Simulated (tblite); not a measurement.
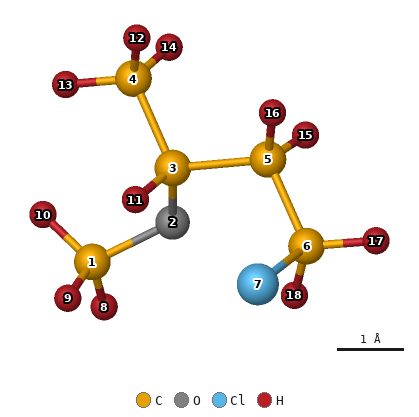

Fig. 1: The starting structure (ball-and-stick view, seen at a tilt; atoms are numbered from 1 in the order of the input).

**Molecular dynamics of C₅H₁₁ClO (part 1 of 2)**

C₅H₁₁ClO, computed with GFN2-xTB Langevin dynamics, gas phase (tblite 0.8.0).

### Input
```
{"job": {"kind": "md", "xc": "GFN2-xTB", "basis": "xTB", "temperature": 400, "steps": 2000, "every": 50}, "charge": 0, "multiplicity": 1}
C     -1.154913     1.928604    -0.309350
O     -0.842662     0.739985     0.367898
C     -0.037768    -0.170917    -0.363939
C     -0.852586    -0.970871    -1.382171
C      0.610591    -1.104445     0.664513
C      1.531673    -0.356904     1.612584
Cl     2.975336     0.248396     0.756371
H     -1.669304     2.563742     0.410061
H     -0.246833     2.436081    -0.659266
H     -1.814218     1.755548    -1.167629
H      0.752334     0.387039    -0.891950
H     -0.210643    -1.679702    -1.897281
H     -1.298402    -0.311338    -2.122278
H     -1.647254    -1.511925    -0.874381
H     -0.183588    -1.561898     1.257320
H      1.162014    -1.889182     0.146015
H      1.894419    -1.005742     2.409088
H      1.023046     0.509846     2.032736
```

The first line tells a small driver script what to run in tblite; the rest is the geometry in Å.

Run as:
```bash
OMP_NUM_THREADS=1 python <driver script> task.json out
```

### The program's output
```
t/fs     T/K      E/eV
    0.0   339.3   -678.34360
   25.0   195.7   -677.90417
   50.0   231.7   -677.80938
   75.0   280.2   -677.91786
  100.0   215.8   -677.67099
  125.0   299.2   -677.84047
  150.0   352.6   -677.69036
  175.0   391.8   -677.65670
  200.0   381.0   -677.75219
  225.0   323.6   -677.82644
  250.0   309.4   -677.66621
  275.0   346.7   -677.69880
  300.0   395.2   -677.66345
  325.0   445.8   -677.74705
  350.0   325.3   -677.32186
  375.0   395.3   -677.68880
  400.0   367.2   -677.34397
  425.0   454.7   -677.60973
  450.0   357.5   -677.40829
  475.0   307.3   -677.17215
  500.0   464.0   -677.38112
  525.0   344.5   -677.35512
  550.0   325.1   -677.57316
  575.0   314.0   -677.35122
  600.0   435.6   -677.71532
  625.0   332.7   -677.51946
  650.0   393.2   -677.56127
  675.0   333.8   -677.40678
  700.0   389.7   -677.49783
  725.0   441.1   -677.54292
  750.0   416.4   -677.73644
  775.0   413.5   -677.48025
  800.0   372.5   -677.61561
  825.0   398.0   -677.68810
  850.0   391.1   -677.25951
  875.0   540.6   -677.58788
  900.0   382.2   -677.19181
  925.0   385.2   -677.43299
  950.0   291.0   -677.46521
  975.0   396.9   -677.72706
 1000.0   309.6   -677.84118
```

### Trajectory as extended XYZ (Å, eV, eV/Å), 26 of the 41 frames kept, from step=0 to step=40
```
18
Properties=species:S:1:pos:R:3:forces:R:3 step=0 time_fs=0.0 energy=-678.34360 temperature=339.3
C    -1.1549    1.9286   -0.3094    0.0002   0.0038  -0.0069
O    -0.8427    0.7400    0.3679   -0.0058   0.0012  -0.0002
C    -0.0378   -0.1709   -0.3639    0.0002   0.0004  -0.0003
C    -0.8526   -0.9709   -1.3822   -0.0015   0.0006  -0.0003
C     0.6106   -1.1044    0.6645    0.0011  -0.0028   0.0016
C     1.5317   -0.3569    1.6126   -0.0016  -0.0008   0.0011
Cl    2.9753    0.2484    0.7564    0.0032   0.0004  -0.0017
H    -1.6693    2.5637    0.4101    0.0022  -0.0033  -0.0043
H    -0.2468    2.4361   -0.6593   -0.0055  -0.0011   0.0043
H    -1.8142    1.7555   -1.1676    0.0038  -0.0006   0.0070
H     0.7523    0.3870   -0.8920    0.0009   0.0019  -0.0021
H    -0.2106   -1.6797   -1.8973    0.0025  -0.0011   0.0008
H    -1.2984   -0.3113   -2.1223    0.0006   0.0021   0.0010
H    -1.6473   -1.5119   -0.8744    0.0005   0.0007   0.0011
H    -0.1836   -1.5619    1.2573   -0.0017   0.0010   0.0015
H     1.1620   -1.8892    0.1460    0.0007  -0.0010   0.0002
H     1.8944   -1.0057    2.4091   -0.0002  -0.0008  -0.0003
H     1.0230    0.5098    2.0327    0.0003  -0.0008  -0.0023
18
Properties=species:S:1:pos:R:3:forces:R:3 step=2 time_fs=50.0 energy=-677.80938 temperature=231.7
C    -1.3141    1.7761   -0.0700    0.4891   1.1914  -1.2029
O    -0.7816    0.6636    0.5149   -0.2149  -1.5626   0.1231
C    -0.0581   -0.1838   -0.3511    0.6041   0.1854  -1.1043
C    -0.8424   -0.9110   -1.4904    0.3423  -0.1361   2.1785
C     0.6166   -1.1792    0.5709    0.8678  -1.0528   0.4858
C     1.4978   -0.4432    1.5842   -0.2956   0.4158  -0.1690
Cl    2.8804    0.1657    0.6170    0.3545  -0.1919   0.5804
H    -1.2940    2.5131    0.7362    0.1640   0.5076  -0.4776
H    -0.6802    1.9976   -0.9916   -0.5434   0.5934   1.0817
H    -2.3406    1.7301   -0.4345   -0.2831  -0.5596   0.0415
H     0.7376    0.4251   -0.8616   -0.3830  -0.1481   0.2002
H    -0.1373   -1.6081   -1.8811    0.3143  -0.4746  -0.5524
H    -1.1846   -0.2554   -2.2450   -0.4137   0.5840  -0.5302
H    -1.6462   -1.4712   -1.0110   -0.1532   0.1403  -0.3109
H    -0.1898   -1.6577    1.1176   -0.0189  -0.3929   0.0974
H     1.2779   -1.9528    0.0575   -1.0710   0.9065   0.3586
H     1.7759   -1.0222    2.4916    0.2358   0.2049  -0.9279
H     0.9824    0.4697    1.9024    0.0050  -0.2107   0.1282
18
Properties=species:S:1:pos:R:3:forces:R:3 step=3 time_fs=75.0 energy=-677.91786 temperature=280.2
C    -1.4205    1.7756    0.1253   -0.7311   0.7948  -0.4898
O    -0.7982    0.6096    0.4998   -0.1437  -0.4541   1.3502
C    -0.0487   -0.1700   -0.3699    0.1707   0.2891  -1.4133
C    -0.8957   -0.9491   -1.3970    1.9124  -0.7980   0.2584
C     0.6408   -1.1758    0.5290    0.7992  -0.2503   0.2620
C     1.5446   -0.5252    1.5501    1.1476  -0.6609  -0.4972
Cl    2.8595    0.1807    0.5533    0.3813   0.1007   0.4529
H    -1.4522    2.4165    1.0141    0.3537   0.1254  -0.1968
H    -0.9314    2.2568   -0.7255    0.2133   0.2232   0.1348
H    -2.4814    1.6594   -0.1536    0.0515  -0.4116  -0.1563
H     0.6881    0.4496   -0.9554   -0.3525  -0.2241   0.4723
H    -0.1646   -1.6645   -1.8519   -0.7934   0.5521  -0.0586
H    -1.3189   -0.3183   -2.1383   -0.3978   0.3608  -0.4664
H    -1.6145   -1.5314   -0.8669   -0.7103  -0.2113   0.1486
H    -0.1265   -1.6883    1.0391   -1.0264  -0.6870   0.7357
H     1.2199   -1.9178   -0.0166    0.0281   0.0789  -0.2910
H     1.9903   -1.1802    2.3256   -0.1307  -0.0238  -0.7415
H     1.0828    0.2650    2.0612   -0.7721   1.1962   0.4960
18
Properties=species:S:1:pos:R:3:forces:R:3 step=5 time_fs=125.0 energy=-677.84047 temperature=299.2
C    -1.5948    1.5025    0.1740   -0.3498  -0.4552  -1.0504
O    -0.9634    0.3964    0.7398   -0.6732  -0.1186   0.8009
C    -0.2028   -0.2945   -0.1882    0.6397   0.5314  -1.0073
C    -0.9370   -0.9424   -1.3742   -1.4349   0.3333   0.3425
C     0.6636   -1.2992    0.5315   -0.2736  -1.8998   0.2829
C     1.7454   -0.7417    1.4069    0.7583   1.7795   1.4509
Cl    3.0141    0.2505    0.4457   -1.0344  -0.6375   0.5379
H    -2.0021    2.1123    0.9437   -0.2108   0.4043   0.7224
H    -0.8507    2.0683   -0.4083   -0.3075   0.1261  -0.0726
H    -2.4392    1.1616   -0.4818    0.5503   0.4204   0.2413
H     0.4508    0.4614   -0.6625    0.3189  -0.0238  -0.1104
H    -0.1919   -1.4239   -1.9313    0.9636  -0.5183  -1.0322
H    -1.4575   -0.2017   -2.0247    0.4322  -0.4876   0.5978
H    -1.6603   -1.7289   -1.1061    0.1294   0.4785   0.2721
H    -0.0338   -1.9385    1.1309    0.5024   0.5655   0.0580
H     1.0696   -2.0222   -0.1986    0.2046   0.4658   0.1212
H     2.3878   -1.4019    2.0049   -0.3763  -0.5054  -0.7158
H     1.3505   -0.0454    2.2289    0.1610  -0.4584  -1.4392
18
Properties=species:S:1:pos:R:3:forces:R:3 step=6 time_fs=150.0 energy=-677.69036 temperature=352.6
C    -1.6793    1.3766    0.2631   -0.5770  -0.0289  -0.0549
O    -1.0535    0.2164    0.7436   -0.3956   0.1522   1.1692
C    -0.1688   -0.3366   -0.1729    0.8957  -0.7474  -0.7706
C    -1.0213   -0.9066   -1.3084    1.0769  -2.4749   0.3092
C     0.7603   -1.4136    0.4913    0.6402  -0.4567  -0.2555
C     1.8841   -0.7369    1.3368   -1.0676   0.8021   0.0679
Cl    3.0090    0.2744    0.4231    0.2382   0.0271  -0.6631
H    -2.2648    1.8257    1.0704   -0.0492  -0.3646  -0.0212
H    -0.9077    2.0917    0.0188    0.2195   0.4616  -0.5375
H    -2.3545    1.1682   -0.6165    0.5529   0.3948   0.8287
H     0.4803    0.4508   -0.5827    0.1760   0.0953  -0.0269
H    -0.4169   -1.5226   -2.0389   -0.7128   0.9624   0.6381
H    -1.6032   -0.1538   -1.7486   -0.2587   0.7797  -1.0132
H    -1.7316   -1.5813   -0.8127    0.1089  -0.1280  -0.2338
H     0.1810   -2.0560    1.1651   -0.0523   0.3731   0.0434
H     1.1585   -2.1514   -0.2928   -0.2449   1.3584   0.8489
H     2.5180   -1.2577    2.0266    0.1430  -1.3773  -0.2403
H     1.4329   -0.0108    2.0139   -0.6933   0.1711  -0.0883
18
Properties=species:S:1:pos:R:3:forces:R:3 step=8 time_fs=200.0 energy=-677.75219 temperature=381.0
C    -1.8212    1.2014    0.5657    0.8274  -0.3513   1.6048
O    -1.0775    0.0335    0.8767    0.1842   0.0979  -1.4963
C    -0.2769   -0.3908   -0.2490    1.3853   0.7008   0.6777
C    -0.9391   -1.2170   -1.3051   -2.1550   0.6218  -1.2306
C     0.7726   -1.3494    0.3528   -0.2046   0.7519   0.6234
C     1.8783   -0.7637    1.1696    0.8244  -0.1314   1.0850
Cl    2.9445    0.3473    0.2517    0.2061  -0.5271  -0.2572
H    -2.2998    1.4059    1.5109   -0.4721   0.2981   0.1968
H    -1.2148    2.0650    0.3009    0.4546   0.0118  -0.0750
H    -2.5225    1.0358   -0.1954   -1.1065  -0.3062  -1.0614
H     0.1115    0.5795   -0.7054    0.1566  -1.1440   0.3416
H    -0.2889   -1.5297   -2.1192    0.2522   0.2795   0.2402
H    -1.7473   -0.5805   -1.7789    0.5580  -0.8818   0.3598
H    -1.3880   -2.1232   -0.8965   -0.0854   0.2126   0.0742
H     0.1726   -1.9779    0.9904   -0.1898  -0.2913   0.5558
H     1.2385   -1.9947   -0.3349    0.3173  -0.5812  -1.4030
H     2.4384   -1.5665    1.7405   -0.0924   0.7402  -1.0734
H     1.5496   -0.0918    1.9222   -0.8602   0.4997   0.8374
18
Properties=species:S:1:pos:R:3:forces:R:3 step=10 time_fs=250.0 energy=-677.66621 temperature=309.4
C    -1.7375    1.0704    0.7431    0.5802   0.6740  -0.1585
O    -1.0918   -0.1532    0.8724    1.3219   0.0433  -0.7702
C    -0.2119   -0.4738   -0.2681   -1.0638   0.0223   1.2394
C    -1.1235   -1.1917   -1.2962    1.7846   0.0683  -0.8254
C     0.8783   -1.3818    0.3371    1.1491  -0.2302  -1.6616
C     1.9158   -0.5766    1.1594   -2.7931  -0.7659   1.3210
Cl    2.8238    0.4932    0.1054   -0.2123   0.4996   0.3713
H    -2.2582    1.1840    1.6902   -0.4580   0.1484  -0.2367
H    -1.0129    1.9453    0.6571   -0.5436  -0.8477  -0.0351
H    -2.3780    1.0548   -0.1586   -0.0926   0.3176   0.5347
H     0.2887    0.4676   -0.6496   -0.7284  -0.8387   0.1868
H    -0.5611   -1.2587   -2.2582   -0.4436  -0.1048   0.5989
H    -2.0489   -0.6867   -1.5016   -0.1822   0.3915   0.1550
H    -1.3491   -2.1889   -0.9465    0.0126  -0.1284   0.0923
H     0.4565   -2.2161    0.9093   -0.0169   0.4729   0.0168
H     1.4515   -1.8278   -0.5251   -0.5733   0.1798   0.5576
H     2.6138   -1.2401    1.6049    0.8070  -0.6832   0.2388
H     1.2500   -0.2419    2.0667    1.4523   0.7811  -1.6250
18
Properties=species:S:1:pos:R:3:forces:R:3 step=11 time_fs=275.0 energy=-677.69880 temperature=346.7
C    -1.5519    1.0472    0.8323    0.0161   0.4114   0.3866
O    -0.9611   -0.2173    0.9457   -0.4570   0.2102  -0.2521
C    -0.2115   -0.5793   -0.1882   -0.0738   0.7587  -0.5142
C    -1.0933   -1.3342   -1.2342    2.1821   0.7744  -1.2446
C     0.9636   -1.3723    0.3414    0.2380  -1.1540  -1.1942
C     1.9826   -0.6040    1.1285   -0.1985  -0.0386  -0.8618
Cl    2.8367    0.5959    0.1577    0.0458   0.2678   0.0320
H    -1.9990    1.2013    1.8286   -0.3879   0.0980  -0.6593
H    -0.7477    1.7931    0.7406   -0.1151   0.1549  -0.1912
H    -2.2502    1.1765   -0.0448    0.4097  -0.3110   1.0037
H     0.2302    0.3622   -0.6652   -0.6451  -0.8584   0.2046
H    -0.4309   -1.5444   -2.1267   -0.4124  -0.5172   1.0927
H    -1.7531   -0.6449   -1.6958   -1.0448   0.8242   0.0785
H    -1.6546   -2.1832   -0.9071    0.2297  -0.3674   0.4131
H     0.5572   -2.0593    1.0627   -0.1708  -0.8181   0.0037
H     1.3941   -1.8557   -0.5369    0.2151  -0.4033   0.2280
H     2.6973   -1.1999    1.6368    0.8957  -0.8494  -0.0190
H     1.3763   -0.2216    1.8809   -0.7269   1.8177   1.4934
18
Properties=species:S:1:pos:R:3:forces:R:3 step=13 time_fs=325.0 energy=-677.74705 temperature=445.8
C    -1.3250    0.8921    1.0817   -0.8063  -0.6739  -0.3340
O    -0.6835   -0.3456    1.0355    0.1798  -0.7583   0.5550
C    -0.0164   -0.6370   -0.1955    0.5949  -1.2171   1.0821
C    -0.9620   -1.3834   -1.0961   -2.3816   0.2657  -0.2562
C     1.2114   -1.5488    0.1840   -0.0977   0.6377   1.2999
C     2.1719   -0.7424    1.1210   -0.8744  -0.2798   0.5795
Cl    2.7248    0.6764    0.1917    0.3775  -0.1286   0.4092
H    -1.7084    1.0651    2.0741   -0.1423  -0.2857   0.4541
H    -0.6155    1.6537    0.8893    0.5770   1.1290  -0.5686
H    -2.1791    0.8895    0.3807    0.2649   0.3562   0.0484
H     0.3837    0.2820   -0.5156    0.3144   1.1693  -1.1901
H    -0.5125   -2.0047   -1.8475    0.4175  -0.1904  -0.0493
H    -1.7289   -0.7317   -1.6708    1.2553  -0.6837   1.0721
H    -1.5597   -2.0152   -0.3778    0.4706   0.3746  -0.9609
H     0.7786   -2.3410    0.8358    0.5027   0.0903  -0.8074
H     1.8061   -1.8952   -0.6917   -0.7981   0.0979   0.6509
H     3.0100   -1.3503    1.4961    0.0136   0.2388  -0.6648
H     1.6735   -0.3892    2.0793    0.1323  -0.1419  -1.3198
18
Properties=species:S:1:pos:R:3:forces:R:3 step=14 time_fs=350.0 energy=-677.32186 temperature=325.3
C    -1.2887    0.7468    1.2349   -0.7271   0.2160  -0.5745
O    -0.4946   -0.3711    1.0821   -0.9390  -1.8146   3.1103
C     0.0319   -0.7081   -0.1004    2.6438  -0.8509  -1.7684
C    -0.7963   -1.4039   -1.1466    1.3526   0.2595  -2.0605
C     1.3175   -1.5725    0.1595   -1.3115   0.6645   3.0735
C     2.2874   -0.8218    1.0732   -1.0528   1.2838   0.7185
Cl    2.6730    0.6566    0.1656    0.6404   0.5670   0.2895
H    -1.6631    0.7384    2.2564    0.3479   0.1039   0.2307
H    -0.6342    1.6204    1.0495   -0.8968   0.1492  -0.2058
H    -2.2209    0.6269    0.6214    0.7637   0.7521  -0.0775
H     0.4448    0.1770   -0.5058    0.3321   1.4756  -1.2456
H    -0.1941   -1.7885   -2.0538   -0.5098   0.5615   1.6123
H    -1.4696   -0.7134   -1.5767   -1.0240   0.7100  -0.3538
H    -1.2987   -2.1988   -0.7279   -1.1347  -1.7493   0.7979
H     1.0255   -2.3974    0.8141   -0.1032  -0.5521  -0.7250
H     1.8268   -1.7894   -0.7275    0.3592  -0.6561  -1.1427
H     3.1925   -1.3706    1.1494    0.8134  -0.4096   0.3441
H     1.8986   -0.4952    2.1329    0.4459  -0.7105  -2.0230
18
Properties=species:S:1:pos:R:3:forces:R:3 step=16 time_fs=400.0 energy=-677.34397 temperature=367.2
C    -1.2110    0.3909    1.3552   -0.9372   0.7018   0.0735
O    -0.5107   -0.7737    1.1292   -0.0334   0.0907   0.1570
C     0.1057   -0.7425   -0.1189    0.3956  -0.4829  -1.0945
C    -0.8140   -1.2736   -1.2799   -0.9001  -1.1143   2.1251
C     1.3835   -1.5395    0.1522    0.8910  -0.3198  -2.1486
C     2.3329   -0.6757    0.9645    2.1735  -1.6906  -1.9731
Cl    2.7766    0.7868    0.1168    0.2994   0.9603  -0.7728
H    -1.5253    0.3240    2.4028    0.1602   0.5216  -0.1395
H    -0.6044    1.3135    1.0837   -0.6003  -0.8110   0.6384
H    -2.1295    0.3947    0.7305    0.1939   0.3007   0.1936
H     0.4628    0.2982   -0.3237   -0.6727  -0.4044  -0.3269
H    -0.4012   -1.0009   -2.1863    0.5052   1.1710  -1.7553
H    -1.8850   -0.8443   -1.1166    1.9167  -1.0721  -0.4764
H    -0.7727   -2.4209   -1.3794   -0.5690   1.5704   0.8777
H     1.0584   -2.3793    0.7572    0.3640  -0.3554  -0.1661
H     1.9482   -1.8633   -0.8481   -1.2891   0.4359   1.9577
H     3.3348   -1.2217    0.9996   -1.2619   0.4905   0.7848
H     1.9232   -0.2986    1.8334   -0.6357   0.0075   2.0454
18
Properties=species:S:1:pos:R:3:forces:R:3 step=18 time_fs=450.0 energy=-677.40829 temperature=357.5
C    -1.3606    0.1642    1.7136   -0.0697  -1.5162  -0.1295
O    -0.8531   -1.0688    1.1089    0.4243   2.7251  -0.8812
C     0.0061   -0.7533   -0.0894   -0.1903  -0.2588   2.1270
C    -0.7026   -1.3517   -1.2746    0.8704   1.5160  -1.9372
C     1.3472   -1.4417    0.1313   -0.3471  -0.2766  -0.5625
C     2.2705   -0.6325    1.0238   -2.6024   0.7311  -0.8767
Cl    2.9623    0.7710    0.0889   -0.3969  -0.4498   0.6997
H    -1.9895   -0.1808    2.5518    0.0047   0.1947  -0.5080
H    -0.5423    0.7195    2.1443    0.3973   0.3263   0.0770
H    -1.9139    0.8251    1.0155    0.1811  -0.6364   0.2446
H     0.3066    0.3529   -0.1313   -1.2181  -1.1963  -0.2119
H    -0.2677   -0.9531   -2.2455   -0.4606  -0.1500   1.0242
H    -1.7213   -1.0705   -1.2267   -1.0481   0.2830  -0.1137
H    -0.6519   -2.4064   -1.3925    0.2167  -0.8525   0.5726
H     1.2002   -2.4457    0.5162   -0.0777  -0.0687   0.3903
H     1.6626   -1.5615   -0.8741    1.1789  -0.1595  -0.9253
H     3.0462   -1.2373    1.3292    1.6976  -0.8243   0.9430
H     1.5076   -0.3804    1.7984    1.4401   0.6131   0.0677
18
Properties=species:S:1:pos:R:3:forces:R:3 step=19 time_fs=475.0 energy=-677.17215 temperature=307.3
C    -1.4422    0.0239    1.8255    2.3508  -0.2232  -0.5060
O    -0.8196   -1.0562    1.1019   -1.8820   0.8222   0.5372
C    -0.1944   -0.7423   -0.1010    2.3812   0.8066   0.9431
C    -0.7602   -1.3180   -1.3877    1.6285  -3.0147   0.6369
C     1.2027   -1.3525    0.1929    0.3757  -1.1458  -0.6362
C     2.2492   -0.5449    0.9741   -0.5426  -2.1063  -0.9513
Cl    2.9729    0.7350    0.0810    0.1443   0.9603  -0.2969
H    -2.0307   -0.5186    2.4798   -1.7557  -0.5232   1.2182
H    -0.6795    0.5443    2.4616   -0.2437  -0.0935  -0.5709
H    -1.9189    0.7418    1.1859   -0.4428   0.1182  -0.1968
H     0.0585    0.3639   -0.1331   -0.8941  -0.7216  -0.4539
H    -0.1478   -1.0462   -2.2156    0.6661   0.3562  -0.4676
H    -1.7214   -1.0868   -1.6492   -2.4397   0.9015  -0.0685
H    -0.7390   -2.5047   -1.3829    0.0717   2.1455   0.3673
H     1.1157   -2.2880    0.7733   -0.6095   0.3572   0.1428
H     1.5434   -1.7416   -0.7381    1.0197   0.1503  -0.9907
H     3.0241   -1.2808    1.1799    0.4033   0.1098   0.1964
H     1.7676   -0.3124    1.8813   -0.2313   1.1005   1.0968
```

Time and hardware: the tblite run behind this (18 atoms in its input) needed 11 s on one thread of Intel Xeon 6975P-C, with a peak memory of 0.18 GiB. The host was shared, so the time is rough.
